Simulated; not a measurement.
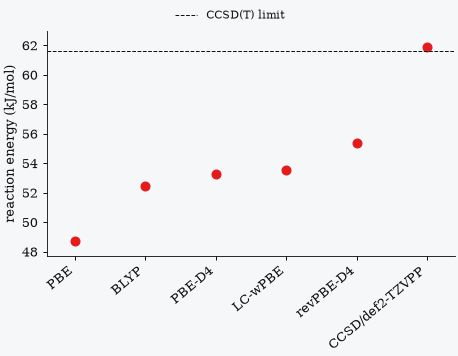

Electronic reaction energy of CH₈FNOSi₂ (CN([SiH2]O)[SiH2]F) + CH₅B (BC) → CH₆BFSi (BC[SiH2]F) + CH₇NOSi (CN[SiH2]O) (SMILES in brackets) at several levels (functionals in def2-TZVPP unless a basis is named), isolated molecules at PBE0-D4 triple-zeta geometries, minima by their frequencies, no zero-point or thermal terms. The line is frozen-core CCSD(T) at the basis limit (MP2 extrapolated from triple and quadruple zeta, plus CCSD(T) less MP2 in a smaller set). No dispersion term is added to PBE, BLYP and LC-wPBE. The distance of CCSD/def2-TZVPP to the limit includes basis error.

> What do zero-point energy and temperature add?

Zero-point change 2.5 kJ/mol; at 298.15 K and 1 bar the CCSD(T) limit plus thermal terms gives an enthalpy of reaction of 63.2 and a free energy of 61.2 kJ/mol (harmonic PBE0-D4 modes, ideal gas).

> What range do the values span, the line included?

From 48.8 kJ/mol (PBE) to 61.9 kJ/mol (CCSD/def2-TZVPP).

Known limits of this run: one conformer of each flexible molecule.
